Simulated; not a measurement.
# Run report: YbPd3B, single-point calculation

System: YbPd3B (Pm-3m, 5 atoms in the cell).
Method: DFT, PBEsol, plane waves, PAW, no spin polarisation.

The structure was built on a prototype by a generator; it need not be a known phase. Figures and captions count atoms from 1; the log counts them from 0 in places.

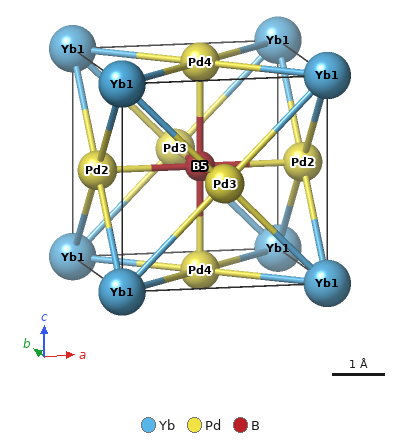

*The input geometry (ball-and-stick view of the cell of the calculation, seen slightly off an axis; atoms are numbered from 1 in the order of the input).*

Input:
```yaml
crystal:
  lattice:
    - [4.0879978165, 0.0, 0.0]
    - [0.0, 4.0879978165, 0.0]
    - [0.0, 0.0, 4.0879978165]
  atoms:
    - { symbol: Yb, position: [0.0, 0.0, 0.0] }
    - { symbol: Pd, position: [0.0, 0.5, 0.5] }
    - { symbol: Pd, position: [0.5, 0.0, 0.5] }
    - { symbol: Pd, position: [0.5, 0.5, 0.0] }
    - { symbol: B, position: [0.5, 0.5, 0.5] }
basis:
  ecutwfc: 420
  ecutrho_ratio: 4
kpoints:
  mp_grid: { grid: [8, 8, 8] }
hamiltonian:
  xc: pbesol
scf:
  occupations: { method: gaussian, width: 0.05 }
  initial_density: { chi_scale: 0.3 }
output:
  forces: true
  stress: true
```

Launched with:
```bash
dft run input.yaml --threads 4 --pin off --max-ram 8192MiB --backend cpu --events-out ev --progress --plain --runs-dir out
```

Output:
```
Engine: dft, aarch64-unknown-linux-gnu
Pseudopotentials: kind: paw
Pseudopotential: Yb, paw, valence charge 24, recommended cutoff 420 eV (normal), Yb.paw
Pseudopotential: Pd, paw, valence charge 18, recommended cutoff 420 eV (normal), Pd.paw
Pseudopotential: B, paw, valence charge 3, recommended cutoff 420 eV (normal), B.paw
Functional definition: PBEsol
  exchange = pbesol_x
  correlation = pbesol_c
Crystal: 5 atoms, lattice volume = 68.318 Å³
Basis set: ecut = 420 eV, 1357 PW (Γ), exchange–correlation on 60×60×60 points (8 copies of the dense FFT grid, shifted against one another)
Bands: 47, of which v1, the nominal top of the filled ones, is band 41 counted from 1 (40 counted from 0)
Symmetry: 48 space group operations
Space group: Pm-3m (ITA 221), of the structure as read, at distance tolerance 4.1e-5 Å
k-points: 35 of 512
Non-local potential: Yb, projectors of the file, l = 0: 3, l = 1: 2, l = 2: 2, l = 3: 3
Non-local potential: Pd, projectors of the file, l = 0: 2, l = 1: 2, l = 2: 2, l = 3: 1
Non-local potential: B, projectors of the file, l = 0: 2, l = 1: 2, l = 2: 1
PAW form: soft (Blöchl's): semilocal exchange-correlation on the pseudo side does not see the compensation charge
PAW frozen core: Yb, regenerated for the run's functional, and the local potential with it (the file was generated under x = pbe(κ = 0.804, μ = 0.2195149727645171), c = pbe(β = 0.06672455060314922))
PAW frozen core: Pd, regenerated for the run's functional, and the local potential with it (the file was generated under x = pbe(κ = 0.804, μ = 0.2195149727645171), c = pbe(β = 0.06672455060314922))
PAW frozen core: B, regenerated for the run's functional, and the local potential with it (the file was generated under x = pbe(κ = 0.804, μ = 0.2195149727645171), c = pbe(β = 0.06672455060314922))
PAW one-centre angular grid: Yb, 590 points (default); XC on 64 Gauss nodes
PAW one-centre angular grid: Pd, 590 points (default); XC on 64 Gauss nodes
PAW one-centre angular grid: B, 110 points (default); XC on 64 Gauss nodes
Initial density: superposition of atomic densities (chi_scale 0.3, normalization cell, long waves kept (reshape's long-wave potential 0.00 eV rms))
Initial wavefunctions: pseudopotential atomic-orbital guess
Functional: x = pbesol(κ = 0.804, μ = 0.12345679012345678), c = pbesol(β = 0.046)
SCF iter   1: F=—  HF=-34563.478416 eV  |F-HF|=—  |Δ(HF+E_count)|=         —  Δρ=2.60e-1  dr2=6.14e1  ethr=3.10e-3  ⟨swp⟩=5.4  Hψ=5944  notcnv=0
preconditioner: auto → Kerker (q_TF=auto, 2.807 Å⁻¹)  [metal: Δε(μ)=0.050 eV  Ē_g=8.575 eV  σ=0.050 eV  W_gap=0.48  n_scr=26 (ndim 8)  ℏωp=33.3 eV  f_vac=0.000  D(μ)=5.11/eV (n_scr^D=56)]
SCF iter   2: F=—  HF=-34554.594304 eV  |F-HF|=—  |Δ(HF+E_count)|=    8.88e0  Δρ=1.80e-1  dr2=1.83e1  ethr=3.10e-3  ⟨swp⟩=4.1  Hψ=3858  notcnv=0  defer=50
SCF iter   3: F=—  HF=-34552.162928 eV  |F-HF|=—  |Δ(HF+E_count)|=    2.43e0  Δρ=5.78e-2  dr2=3.30e0  ethr=3.10e-3  ⟨swp⟩=3.1  Hψ=3083  notcnv=0  defer=48
SCF iter   4: F=—  HF=-34551.677354 eV  |F-HF|=—  |Δ(HF+E_count)|=   4.86e-1  Δρ=6.20e-2  dr2=2.13e0  ethr=3.10e-3  ⟨swp⟩=2.3  Hψ=2409  notcnv=0  defer=51
SCF iter   5: F=—  HF=-34551.570648 eV  |F-HF|=—  |Δ(HF+E_count)|=   1.07e-1  Δρ=2.96e-2  dr2=5.43e-1  ethr=2.63e-3  ⟨swp⟩=2.3  Hψ=2471  notcnv=0  defer=51
SCF iter   6: F=—  HF=-34551.537069 eV  |F-HF|=—  |Δ(HF+E_count)|=   3.36e-2  Δρ=7.65e-3  dr2=3.85e-2  ethr=6.70e-4  ⟨swp⟩=2.3  Hψ=2455  notcnv=0  defer=50
SCF iter   7: F=—  HF=-34551.531649 eV  |F-HF|=—  |Δ(HF+E_count)|=   5.42e-3  Δρ=1.03e-3  dr2=6.34e-4  ethr=4.76e-5  ⟨swp⟩=2.1  Hψ=2471  notcnv=0  defer=50
SCF iter   8: F=—  HF=-34551.531651 eV  |F-HF|=—  |Δ(HF+E_count)|=   2.22e-6  Δρ=5.97e-4  dr2=2.84e-4  ethr=7.82e-7  ⟨swp⟩=2.2  Hψ=2810  notcnv=0  defer=50
SCF iter   9: F=—  HF=-34551.531643 eV  |F-HF|=—  |Δ(HF+E_count)|=   7.80e-6  Δρ=8.16e-5  dr2=4.32e-6  ethr=3.51e-7  ⟨swp⟩=1.1  Hψ=1600  notcnv=0  defer=50
SCF iter  10: F=—  HF=-34551.531657 eV  |F-HF|=—  |Δ(HF+E_count)|=   1.34e-5  Δρ=3.06e-5  dr2=5.34e-7  ethr=5.34e-9  ⟨swp⟩=2.0  Hψ=2971  notcnv=0  defer=50
SCF iter  11: F=-34551.531656 eV  HF=-34551.531656 eV  |F-HF|=3.21e-9  |Δ(HF+E_count)|=   3.77e-8  Δρ=3.12e-6  dr2=6.40e-9  ethr=1.23e-10  ⟨swp⟩=5.1  Hψ=7314  notcnv=0
SCF 1 converged in 11 iterations: F = -34551.531656 eV  dr2 = 6.40e-9
  greatest PAW one-centre occupation: 0.999 electrons in one spin orbital (limit 2), on the Pd atom at site 2 (counted from 0), in its partial waves of l = 0
```

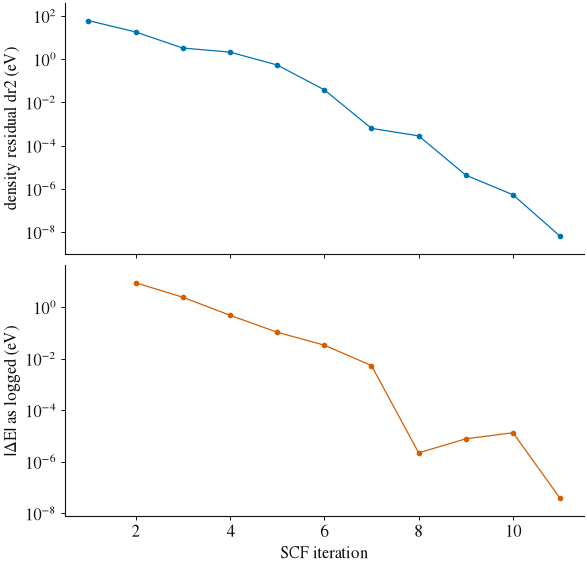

*Convergence of the self-consistent field: density residual dr2 and size of the energy change against the SCF iteration.*

The residual falls at every step.

```
SCF converged after 11 iterations
Free energy (F): -34551.531656 eV
Harris-Foulkes:  -34551.531656 eV  (|F-HF|=3.21e-9)
Internal energy: -34551.519245 eV  (E = F + TS)
E sigma→0 (E₀):  -34551.525451 eV
Entropy (-TS):   -0.012411 eV (-2.482 meV/atom)
Fermi energy:    20.706127 eV
--- Per-component energies (eV) ---
  E_band       = -165.319497
  E_kinetic    = 1966.961658
  E_local      = -10356.055325  (includes V_loc(G=0)·N_el)
  E_nonlocal   = 1212.691515
  E_hartree    = 4385.666937
  E_xc         = -707.732704
  E_vxc        = -888.483086  (∫ρ·V_xc dr)
  E_paw        = -18362.854043  (= ΣΔE_a)
  E_vpaw       = -871.769056  (= ΣTr[D̂ρ^β])
  E_aug_tail   = 0.000564  (compensation charges beyond the density's cutoff)
  E_ewald      = -12692.249324
  E_core_change = 2.051477  (= ΣΔE_core)
  E_smearing   = -0.012411  (= −TS)
  E_closure    = -0.000000  (closes the sum)
  Σ components = -34551.531656   (vs F -34551.531656, Δ=0.00e0)
--- Forces (eV/Å), atoms counted from 1 ---
  atom   1  Yb    -0.00000000    -0.00000000    -0.00000000
  atom   2  Pd     0.00000000     0.00000000     0.00000000
  atom   3  Pd     0.00000000    -0.00000000     0.00000000
  atom   4  Pd     0.00000000    -0.00000000     0.00000000
  atom   5  B     -0.00000000     0.00000000    -0.00000000
  max |Σ_I F_I| component: 1.84e-28 eV/Å
--- Stress (GPa, compression-positive) ---
       21.709680       0.000000       0.000000
        0.000000      21.709680       0.000000
        0.000000       0.000000      21.709680
  P = ⅓ Tr σ = 21.7097 GPa (217.097 kbar)
```

Results in brief:

| quantity | value |
| --- | --- |
| outcome | converged |
| space group (tolerance 0.01 Å) | Pm-3m (221) |
| electrons treated | 81 |
| free energy | −34551.5317 eV |
| Fermi energy | 20.706 eV |
| pressure | 21.71 GPa |
| largest force (length of the vector) | under 0.001 eV/Å |
| hardware | 4 threads of Arm Neoverse N1, 60 GiB of memory available, shared host |
| wall time | 4.5 s (CPU time 16 s) |
| peak memory | 0.48 GiB |

Notes:

Settings chosen away from the usual ones: scf.initial_density.chi_scale = 0.3. The cell is under a pressure of 22 GPa at this level, so it is not at its equilibrium volume.
